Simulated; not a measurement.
# Fe, 8 atoms: a single-point run on a GPU

Wanted: a converged self-consistent solution for Fe in a cell of 8 atoms; the run's time is noted too.

Method: DFT, PBE, NC default, scalar-relativistic, in a development build.

## Step 1: Starting point

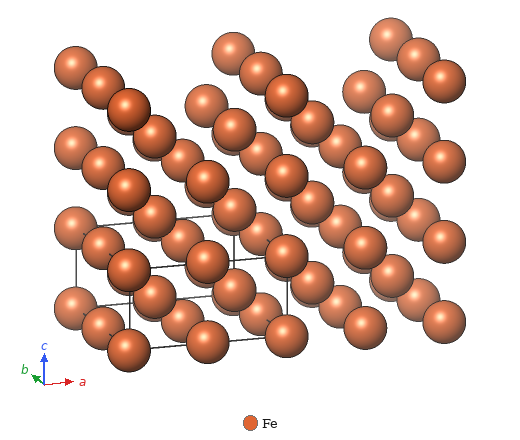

The starting structure, seen slightly off an axis (iron orange). 2×1×3 cells are drawn. Atoms on the faces are drawn again on the opposite ones.

Cell or atoms stand a little off a more symmetric structure (Im-3m at a tolerance of 0.3 Å), so results at this geometry aren't those of that ideal crystal.

As a file:

```
CELL_PARAMETERS angstrom
5.66000 0.00000 0.00000
0.00000 5.66000 0.00000
0.00000 0.00000 2.83000
ATOMIC_POSITIONS crystal
Fe 0.99432 0.99516 0.99909
Fe 0.24174 0.24384 0.49262
Fe 0.00348 0.50626 0.00499
Fe 0.25074 0.75509 0.50820
Fe 0.49319 0.99382 0.01501
Fe 0.75160 0.25312 0.48272
Fe 0.50416 0.49640 0.01427
Fe 0.74297 0.75487 0.51727
```

## Step 2: The run

input.yaml reads:

```yaml
crystal:
  lattice:
    - [5.660000, 0.000000, 0.000000]
    - [0.000000, 5.660000, 0.000000]
    - [0.000000, 0.000000, 2.830000]
  atoms:
    - { symbol: Fe, position: [-0.0056833, -0.0048406, -0.0009132], spin: 2.2 }
    - { symbol: Fe, position: [0.2417354, 0.2438384, 0.4926197], spin: 2.2 }
    - { symbol: Fe, position: [0.0034800, 0.5062643, 0.0049859], spin: 2.2 }
    - { symbol: Fe, position: [0.2507444, 0.7550928, 0.5081980], spin: 2.2 }
    - { symbol: Fe, position: [0.4931853, -0.0061777, 0.0150132], spin: 2.2 }
    - { symbol: Fe, position: [0.7515995, 0.2531233, 0.4827180], spin: 2.2 }
    - { symbol: Fe, position: [0.5041637, 0.4963981, 0.0142676], spin: 2.2 }
    - { symbol: Fe, position: [0.7429728, 0.7548735, 0.5172691], spin: 2.2 }
kpoints:
  mp_grid: { grid: [3, 3, 6] }
hamiltonian:
  xc: pbe
  pseudopotentials: { kind: nc }
magnetization: { spin_polarized: true }
scf:
  occupations: { method: fermi_dirac, width: 0.1 eV }
  algorithm: direct_min
```

Command:

```console
$ dft run input.yaml --threads 11 --devices=0, --events-out ev
```

The file ev holds the program's event stream: a line an event, wall_s in seconds from launch. Shown abridged and rounded, without the events on hardware, phases and memory, routine notices, empty fields, tables of k points and occupations, and bookkeeping fields. Long arrays show their count and first entries.

ev:

```text
{"event":"step_started","wall_s":0.032,"data":{"kind":"scf"}}
{"event":"scf_started","wall_s":0.256,"data":{"index":0,"role":"production"}}
{"event":"setup","wall_s":0.288,"data":{"n_atoms":8,"n_el":128.0,"n_k":28,"n_k_mesh":54,"folded_by_time_reversal":true,"n_antiunitary_ops":0,"initial_density":"atomic_superposition","n_pw_gamma":8733,"n_alloc":2,"k_batch":28,"species":[{"symbol":"Fe","nonlocal_form":{"tabulated_projectors":{"radial_projectors":[{"l":0,"count":2},{"l":1,"count":2},{"l":2,"count":2}]}}}],"projector_cells":{"n_cells":1,"n_pools":1,"resident_cells":1,"residency":"resident"},"max_iter":100,"dr2_threshold_ev":1e-07,"energy_gate_ev":0.0001,"density_gate_e_per_ang3":0.0001,"memory":{"phase":"scf loop","residency_gib":3.739343,"carriers":[{"label":"plane-wave basis","size_gib":0.02116,"class":"derived"},{"label":"ion tables","size_gib":0.009778,"class":"derived"},{"label":"hartree kernel","size_gib":0.00139,"class":"derived"},{"label":"fft grid","size_gib":0.004301,"class": [...]
{"event":"scf_iter","wall_s":2.796,"data":{"iter":1,"output_side_evaluated":false,"harris_foulkes_ev":-28309.47141,"e_count_term_ev":0.0,"delta":0.08435,"dr2_ev":2.223308,"dr2_mag_ev":5.076431,"dr2_mag_gated":true,"dr2_onsite_gated":false,"dr2_pauli_tau_gated":false,"ethr_ev":0.00168,"mixer_reset":false,"mag_mub":16.294666,"minority_exchange_residual_ev":0.0,"beta_mag":0.3,"m_abs_mub":16.356322,"diag":{"n_sweeps_mean":3.571429,"n_hpsi":25897,"n_hpsi_hi":25897,"max_res_ev":0.254805,"ethr_eff_ev":0.00168,"notcnv":0,"deferred":0,"dependent":0,"truncated":0,"double_width_solves":0,"n_k_pools":1,"n_density_pools":1,"spin_down_copied":false},"msr1":{"sigma":0.3,"beta_p":1.0},"spin_hold":{"site_moment_step_mub2":0.007244,"largest_relative_step":0.02507,"settled_mixes":0},"discarded_pass":{"ethr_ev":0.1,"density_residual_energy_ev":2.15034}}}
{"event":"scf_iter","wall_s":3.522,"data":{"iter":2,"output_side_evaluated":false,"harris_foulkes_ev":-28309.705936,"e_count_term_ev":0.0,"abs_delta_harris_foulkes_plus_count_term_ev":0.234525,"delta":0.06131,"dr2_ev":0.671118,"dr2_mag_ev":2.678071,"dr2_mag_gated":true,"dr2_onsite_gated":false,"dr2_pauli_tau_gated":false,"band_drift_ev":0.41466,"ethr_ev":0.00168,"mixer_reset":false,"mag_mub":16.403907,"minority_exchange_residual_ev":0.0,"beta_mag":1.0,"m_abs_mub":16.610996,"diag":{"n_sweeps_mean":2.357143,"n_hpsi":9894,"n_hpsi_hi":9894,"max_res_ev":0.323854,"ethr_eff_ev":0.00168,"notcnv":0,"deferred":0,"dependent":0,"truncated":0,"double_width_solves":0,"n_k_pools":1,"n_density_pools":1,"spin_down_copied":false},"realised_step":{"norm":6880.398238,"residual_ratio":0.549414},"msr1":{"solve":{"alpha":0.229879,"effective_rank":1.0,"pred_reduction":0.9 [...]
{"event":"scf_iter","wall_s":4.504,"data":{"iter":3,"output_side_evaluated":false,"harris_foulkes_ev":-28310.508194,"e_count_term_ev":0.0,"abs_delta_harris_foulkes_plus_count_term_ev":0.802259,"delta":0.02334,"dr2_ev":0.644851,"dr2_mag_ev":0.131194,"dr2_mag_gated":true,"dr2_onsite_gated":false,"dr2_pauli_tau_gated":false,"band_drift_ev":0.349929,"ethr_ev":0.0005243,"mixer_reset":false,"mag_mub":16.561315,"minority_exchange_residual_ev":0.0,"beta_mag":1.0,"m_abs_mub":17.2682,"diag":{"n_sweeps_mean":3.196429,"n_hpsi":13165,"n_hpsi_hi":13165,"max_res_ev":0.222688,"ethr_eff_ev":0.0005243,"notcnv":0,"deferred":0,"dependent":0,"truncated":0,"double_width_solves":0,"n_k_pools":1,"n_density_pools":1,"spin_down_copied":false},"realised_step":{"norm":3695.511962,"residual_ratio":0.980235},"period2_ratio":1.51858,"msr1":{"solve":{"alpha":6.368505,"effective_r [...]
{"event":"scf_iter","wall_s":5.179,"data":{"iter":4,"output_side_evaluated":false,"harris_foulkes_ev":-28310.560407,"e_count_term_ev":0.0,"abs_delta_harris_foulkes_plus_count_term_ev":0.05221,"delta":0.01068,"dr2_ev":0.07407,"dr2_mag_ev":0.03057,"dr2_mag_gated":true,"dr2_onsite_gated":false,"dr2_pauli_tau_gated":false,"band_drift_ev":0.22931,"ethr_ev":0.0005038,"mixer_reset":false,"mag_mub":16.715686,"minority_exchange_residual_ev":0.0,"beta_mag":1.0,"m_abs_mub":17.640152,"diag":{"n_sweeps_mean":2.178571,"n_hpsi":8913,"n_hpsi_hi":8913,"max_res_ev":0.211405,"ethr_eff_ev":0.0005038,"notcnv":0,"deferred":0,"dependent":0,"truncated":0,"double_width_solves":0,"n_k_pools":1,"n_density_pools":1,"spin_down_copied":false},"realised_step":{"norm":2866.582778,"residual_ratio":0.338912},"period2_ratio":1.074066,"msr1":{"solve":{"alpha":4.883682,"effective_rank [...]
{"event":"scf_iter","wall_s":6.150,"data":{"iter":5,"output_side_evaluated":false,"harris_foulkes_ev":-28310.578186,"e_count_term_ev":0.0,"abs_delta_harris_foulkes_plus_count_term_ev":0.01778,"delta":0.00638,"dr2_ev":0.07834,"dr2_mag_ev":0.003869,"dr2_mag_gated":true,"dr2_onsite_gated":false,"dr2_pauli_tau_gated":false,"band_drift_ev":0.131115,"ethr_ev":5.787e-05,"mixer_reset":false,"mag_mub":16.774673,"minority_exchange_residual_ev":0.0,"beta_mag":1.0,"m_abs_mub":17.773663,"diag":{"n_sweeps_mean":3.892857,"n_hpsi":11299,"n_hpsi_hi":11299,"max_res_ev":0.65593,"ethr_eff_ev":5.787e-05,"notcnv":0,"deferred":9,"dependent":0,"truncated":0,"double_width_solves":0,"n_k_pools":1,"n_density_pools":1,"spin_down_copied":false},"realised_step":{"norm":6179.752865,"residual_ratio":1.028436},"period2_ratio":1.3924,"msr1":{"solve":{"alpha":3.789563,"effective_ran [...]
{"event":"scf_iter","wall_s":7.522,"data":{"iter":6,"output_side_evaluated":false,"harris_foulkes_ev":-28310.574085,"e_count_term_ev":0.0,"abs_delta_harris_foulkes_plus_count_term_ev":0.004101,"delta":0.002558,"dr2_ev":0.003379,"dr2_mag_ev":0.001934,"dr2_mag_gated":true,"dr2_onsite_gated":false,"dr2_pauli_tau_gated":false,"band_drift_ev":0.08236,"ethr_ev":2.664e-06,"mixer_reset":true,"mag_mub":16.830673,"minority_exchange_residual_ev":0.0,"beta_mag":0.3,"m_abs_mub":17.859597,"diag":{"n_sweeps_mean":2.464286,"n_hpsi":17589,"n_hpsi_hi":17589,"max_res_ev":0.09549,"ethr_eff_ev":2.664e-06,"notcnv":0,"deferred":0,"dependent":0,"truncated":0,"double_width_solves":0,"n_k_pools":1,"n_density_pools":1,"spin_down_copied":false},"msr1":{"sigma":0.3,"beta_p":1.0},"spin_hold":{"site_moment_step_mub2":0.001009,"peak_mub2":0.01361,"largest_relative_step":0.007271, [...]
{"event":"scf_iter","wall_s":11.710,"data":{"iter":7,"output_side_evaluated":false,"harris_foulkes_ev":-28310.574231,"e_count_term_ev":0.0,"abs_delta_harris_foulkes_plus_count_term_ev":0.0001459,"delta":0.002045,"dr2_ev":0.004224,"dr2_mag_ev":0.001565,"dr2_mag_gated":true,"dr2_onsite_gated":false,"dr2_pauli_tau_gated":false,"band_drift_ev":0.01697,"ethr_ev":2.64e-06,"mixer_reset":true,"mag_mub":16.845426,"minority_exchange_residual_ev":0.0,"m_abs_mub":17.879827,"diag":{"n_sweeps_mean":2.0,"n_hpsi":8705,"n_hpsi_hi":8705,"max_res_ev":0.105236,"ethr_eff_ev":2.64e-06,"notcnv":0,"deferred":0,"dependent":0,"truncated":0,"double_width_solves":0,"n_k_pools":1,"n_density_pools":1,"spin_down_copied":false},"minimisation":{"n_hpsi":35392}}}
{"event":"scf_iter","wall_s":17.064,"data":{"iter":8,"output_side_evaluated":false,"harris_foulkes_ev":-28310.574622,"e_count_term_ev":0.0,"abs_delta_harris_foulkes_plus_count_term_ev":0.0003903,"delta":0.0002473,"dr2_ev":0.0001434,"dr2_mag_ev":2.59e-05,"dr2_mag_gated":true,"dr2_onsite_gated":false,"dr2_pauli_tau_gated":false,"band_drift_ev":0.01758,"ethr_ev":2.64e-06,"mixer_reset":false,"mag_mub":16.897589,"minority_exchange_residual_ev":0.0,"m_abs_mub":17.952513,"diag":{"n_sweeps_mean":2.410714,"n_hpsi":8752,"n_hpsi_hi":8752,"max_res_ev":0.143917,"ethr_eff_ev":2.64e-06,"notcnv":0,"deferred":0,"dependent":0,"truncated":0,"double_width_solves":0,"n_k_pools":1,"n_density_pools":1,"spin_down_copied":false},"minimisation":{"n_hpsi":26544}}}
{"event":"scf_iter","wall_s":26.298,"data":{"iter":9,"output_side_evaluated":false,"harris_foulkes_ev":-28310.574629,"e_count_term_ev":0.0,"abs_delta_harris_foulkes_plus_count_term_ev":6.966e-06,"delta":9.817e-05,"dr2_ev":8.385e-06,"dr2_mag_ev":5.25e-06,"dr2_mag_gated":true,"dr2_onsite_gated":false,"dr2_pauli_tau_gated":false,"band_drift_ev":0.003153,"ethr_ev":1.121e-07,"mixer_reset":false,"mag_mub":16.901771,"minority_exchange_residual_ev":0.0,"m_abs_mub":17.959546,"diag":{"n_sweeps_mean":3.035714,"n_hpsi":9273,"n_hpsi_hi":9273,"max_res_ev":0.09634,"ethr_eff_ev":1.121e-07,"notcnv":0,"deferred":0,"dependent":0,"truncated":0,"double_width_solves":0,"n_k_pools":1,"n_density_pools":1,"spin_down_copied":false},"minimisation":{"n_hpsi":30968}}}
{"event":"scf_iter","wall_s":36.288,"data":{"iter":10,"output_side_evaluated":false,"harris_foulkes_ev":-28310.57463,"e_count_term_ev":0.0,"abs_delta_harris_foulkes_plus_count_term_ev":1.471e-06,"delta":3.663e-05,"dr2_ev":1.281e-06,"dr2_mag_ev":5.104e-07,"dr2_mag_gated":true,"dr2_onsite_gated":false,"dr2_pauli_tau_gated":false,"band_drift_ev":0.0009795,"ethr_ev":6.551e-09,"mixer_reset":false,"mag_mub":16.903888,"minority_exchange_residual_ev":0.0,"m_abs_mub":17.962657,"diag":{"n_sweeps_mean":2.946429,"n_hpsi":9078,"n_hpsi_hi":9078,"max_res_ev":0.09536,"ethr_eff_ev":6.551e-09,"notcnv":0,"deferred":0,"dependent":0,"truncated":0,"double_width_solves":0,"n_k_pools":1,"n_density_pools":1,"spin_down_copied":false},"minimisation":{"n_hpsi":30968}}}
{"event":"scf_iter","wall_s":46.471,"data":{"iter":11,"output_side_evaluated":false,"harris_foulkes_ev":-28310.57463,"e_count_term_ev":0.0,"abs_delta_harris_foulkes_plus_count_term_ev":3.885e-08,"delta":8.191e-06,"dr2_ev":1.188e-07,"dr2_mag_ev":3.015e-08,"dr2_mag_gated":true,"dr2_onsite_gated":false,"dr2_pauli_tau_gated":false,"band_drift_ev":0.0005594,"ethr_ev":1.001e-09,"mixer_reset":false,"mag_mub":16.904519,"minority_exchange_residual_ev":0.0,"m_abs_mub":17.963488,"diag":{"n_sweeps_mean":2.517857,"n_hpsi":8837,"n_hpsi_hi":8837,"max_res_ev":0.0947,"ethr_eff_ev":1.001e-09,"notcnv":0,"deferred":0,"dependent":0,"truncated":0,"double_width_solves":0,"n_k_pools":1,"n_density_pools":1,"spin_down_copied":false},"minimisation":{"n_hpsi":35392}}}
{"event":"scf_iter","wall_s":61.043,"data":{"iter":12,"free_energy_ev":-28310.57463,"output_side_evaluated":true,"harris_foulkes_ev":-28310.57463,"e_count_term_ev":0.0,"abs_delta_harris_foulkes_plus_count_term_ev":9.906e-09,"delta":2.091e-06,"dr2_ev":1.272e-08,"dr2_mag_ev":9.037e-10,"dr2_mag_gated":true,"dr2_onsite_gated":false,"dr2_pauli_tau_gated":false,"band_drift_ev":8.971e-05,"ethr_ev":9.282e-11,"mixer_reset":false,"mag_mub":16.904767,"minority_exchange_residual_ev":0.0,"m_abs_mub":17.963816,"diag":{"n_sweeps_mean":2.428571,"n_hpsi":8750,"n_hpsi_hi":8750,"max_res_ev":0.09338,"ethr_eff_ev":9.282e-11,"notcnv":0,"deferred":0,"dependent":0,"truncated":0,"double_width_solves":0,"n_k_pools":1,"n_density_pools":1,"spin_down_copied":false},"minimisation":{"n_hpsi":88480}}}
{"event":"scf_iter","wall_s":65.397,"data":{"iter":13,"free_energy_ev":-28310.57463,"output_side_evaluated":true,"harris_foulkes_ev":-28310.57463,"e_count_term_ev":0.0,"abs_delta_harris_foulkes_plus_count_term_ev":2.437e-10,"delta":2.165e-06,"dr2_ev":1.305e-08,"dr2_mag_ev":9.954e-10,"dr2_mag_gated":true,"dr2_onsite_gated":false,"dr2_pauli_tau_gated":false,"band_drift_ev":1.236e-11,"ethr_ev":9.936e-12,"mixer_reset":false,"mag_mub":16.904767,"minority_exchange_residual_ev":0.0,"m_abs_mub":17.963817,"diag":{"n_sweeps_mean":3.285714,"n_hpsi":10680,"n_hpsi_hi":10680,"max_res_ev":0.09168,"ethr_eff_ev":9.936e-12,"notcnv":0,"deferred":0,"dependent":0,"truncated":0,"double_width_solves":0,"n_k_pools":1,"n_density_pools":1,"spin_down_copied":false}}}
{"event":"scf_done","wall_s":65.397,"data":{"n_iterations":13,"n_hpsi":420349,"n_hpsi_bands":21773,"free_energy_ev":-28310.57463,"lagrangian_ev":-28310.57463,"components":{"e_band":-1682.590193,"e_kinetic":12505.178095,"e_local":-21942.472629,"e_nonlocal":-1489.358381,"e_hartree":6665.444074,"e_xc":-5098.23112,"e_vxc":-4086.829168,"e_exx":0.0,"e_hubbard":0.0,"e_vhub":0.0,"e_paw":0.0,"e_vpaw":0.0,"e_vtau":0.0,"e_constraint_dc":0.0,"e_ewald":-18950.920886,"e_disp":0.0,"e_smearing":-0.213783,"e_veff_alias":2.91e-11,"e_penalty":0.0},"n_electrons":128.0,"spin_occupation_sums":[72.452384,55.547616],"spin_contamination":0.325972,"fermi_energy_ev":18.712509,"magnetization_mub":16.904767,"absolute_magnetization_mub":17.963817,"site_moments_mub":[2.116888,2.21807,2.21372,2.112007,2.114453,2.208433,2.21595,2.123094],"missing_band_search":"by_band_table","post [...]
{"event":"finished","wall_s":65.400,"data":{"n_pw":8733,"n_kpoints":28,"n_symmetry_ops":1,"n_electrons":128.0,"spin_occupation_sums":[72.452384,55.547616],"spin_contamination":0.325972,"fermi_energy_ev":18.712509,"magnetization_mub":16.904767,"absolute_magnetization_mub":17.963817,"site_moments_mub":[2.116888,2.21807,2.21372,2.112007,2.114453,2.208433,2.21595,2.123094],"missing_band_search":"by_band_table","n_iterations":13,"n_hpsi":420349,"n_hpsi_bands":21773,"eigensolver":"davidson","preconditioner":"Kerker","mixing_algorithm":"MSR1","dielectric_reading":{"verdict":"not_negative","lowest":0.432237,"residual":0.03875},"following":{"outcome":"not_followed","why":"no_negative_reading"},"reached_outside_group":false,"closed_by":"deck_thresholds","converged":true,"ns_held":false,"final_delta":2.165e-06,"harris_foulkes_ev":-28310.57463,"free_energy_ev" [...]
{"event":"device_alloc_peak","wall_s":65.440,"data":{"alloc_peak_gib":[12.027691]}}
{"event":"step_finished","wall_s":65.440,"data":{"kind":"scf"}}
```

Run time: 66 s. Hardware: 1 × NVIDIA GB300 Max-Q with 11 threads of Arm Neoverse V2 (Grace), host not shared; peak host memory 2.2 GiB. GPU memory at its peak: 12 GiB.

## Step 3: Read from the stream

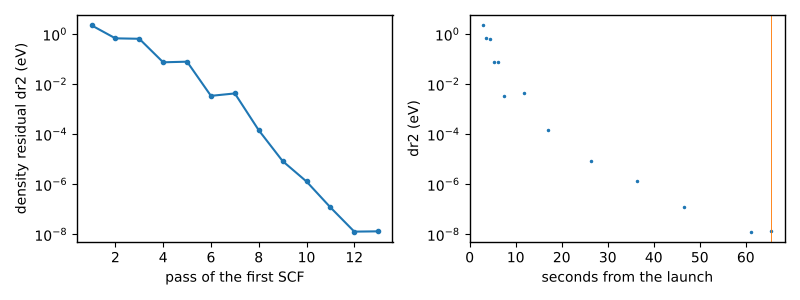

Density residual in the first SCF (left) and of all passes against time (right; orange lines mark finished steps).

Where the time went, from the events:

| stage | seconds | share (%) |
| --- | --- | --- |
| start-up | 0.26 | 0 |
| first SCF | 65 | 100 |
| all after it | 0.043 | 0 |

## Step 4: Summary of results

| quantity | value |
| --- | --- |
| time per pass of the first SCF | 5 s |
| free energy | -28310.5746 eV (-3538.8218 eV/atom) |
| electrons solved for | 128 |
| SCF passes in all | 13 |
| total and absolute magnetisation | 16.90, 17.96 μB |
| site moments | Fe +2.11 to +2.22 μB |
| wall time | 66 s (1 × NVIDIA GB300 Max-Q with 11 threads of Arm Neoverse V2 (Grace), host not shared) |

In words: Of the time up to the last event, 100 % went to the first SCF. The state found has moments that add up almost wholly. Another start could end lower.
